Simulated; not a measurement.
# F-CC-F chair 4 layers: how its atoms lie

F-CC-F chair 4 layers; a = 2.598 Å in the plane. The picture shows the structure after relaxing cell and atoms with PBE with D3(BJ) dispersion.

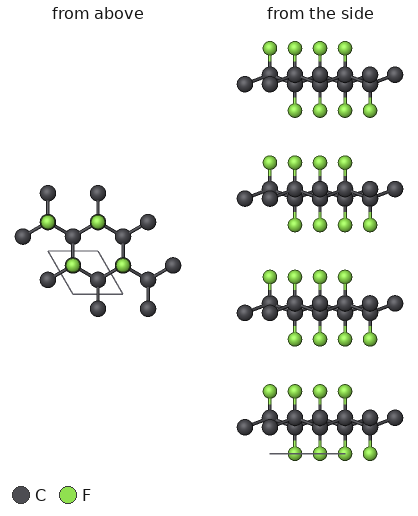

Four layers lie on one another. The gap between them, from the highest nuclei of one to the lowest of the next, measures 2.70 Å, and no bonds cross it. The closest atoms on its two sides are 3.09 Å apart. Each C has three C and one F neighbours, 1.37–1.58 Å away, at the corners of a distorted tetrahedron.

Cost of the run (cell relaxation, PBE-D3(BJ), CF, 16 atoms, k-mesh 18×18×1, cutoff 420 eV): 3.7 min of wall time on 4 threads of Intel Xeon Platinum 8375C at 2.90GHz (Ice Lake), shared host.
